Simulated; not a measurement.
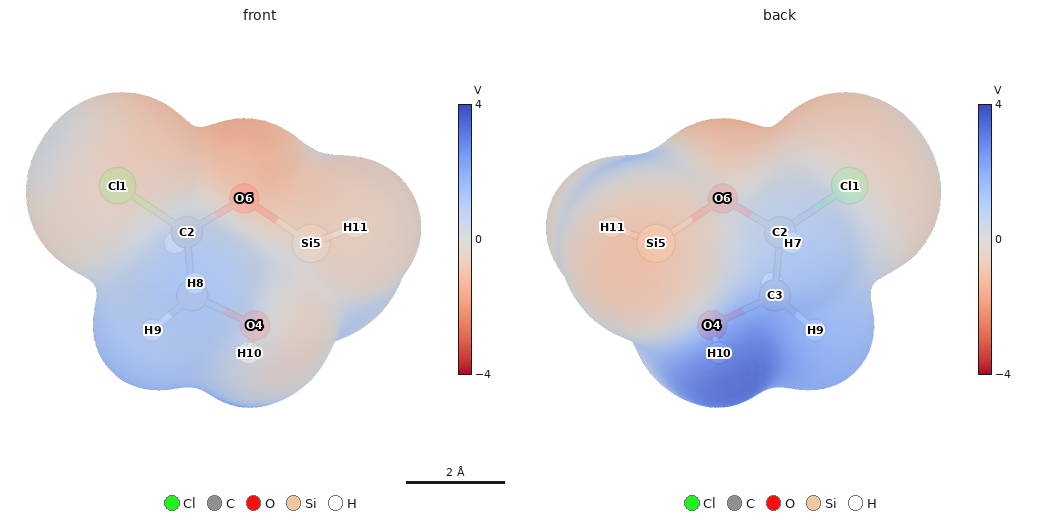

Figure 1: C₂H₅ClO₂Si. The electrostatic potential painted on the density surface at 0.002 e/bohr³, seen from the front and from behind; the colour scale runs from red (negative) to blue (positive).

Level of theory: RKS PBE/6-31G*.

Input

```
crystal:
  periodic: [false, false, false]
  atoms:
    - { symbol: Cl, position_ang: [-2.2862, -0.6877, 1.2283] }
    - { symbol: C, position_ang: [-1.1058, -0.1443, 0.0445] }
    - { symbol: C, position_ang: [0.0302, -1.143, -0.0267] }
    - { symbol: O, position_ang: [1.2625, -0.4313, -0.577] }
    - { symbol: Si, position_ang: [1.0171, 1.1642, -0.1629] }
    - { symbol: O, position_ang: [-0.5541, 1.1402, 0.4354] }
    - { symbol: H, position_ang: [-1.5583, -0.0285, -0.9302] }
    - { symbol: H, position_ang: [0.3912, -1.491, 0.9757] }
    - { symbol: H, position_ang: [-0.1752, -1.9929, -0.5968] }
    - { symbol: H, position_ang: [2.00986, -0.35088, -1.22127] }
    - { symbol: H, position_ang: [1.951, 1.5279, 0.9549] }
basis:
  gaussian: { orbitals: "6-31G*" }
hamiltonian:
  xc: pbe
relax:
  f_tol: 0.02
  max_steps: 50
output:
  orbitals: {}
```

Command:

```sh
dft run input.yaml --threads 2 --pin off --max-ram 3072MiB --backend cpu --events-out ev --progress --plain --runs-dir out
```

The fields are those of the relaxed geometry.

Describe the electrostatic potential map.

The most negative region (about −1.4 V) lies over O6, the most positive (about +3.3 V) over H10. Cl1 shows a σ-hole: about +0.3 V at the tip opposite its bond, against about −0.5 V on its flanks. O6 is a likely acceptor of a hydrogen bond.

Cost: the PBE/6-31G* relaxation behind this (11 atoms in its input) took 33 s (wall time) on 2 threads of Arm Neoverse V2, with a peak memory of 0.15 GiB. The host was shared, and the program was a development build.
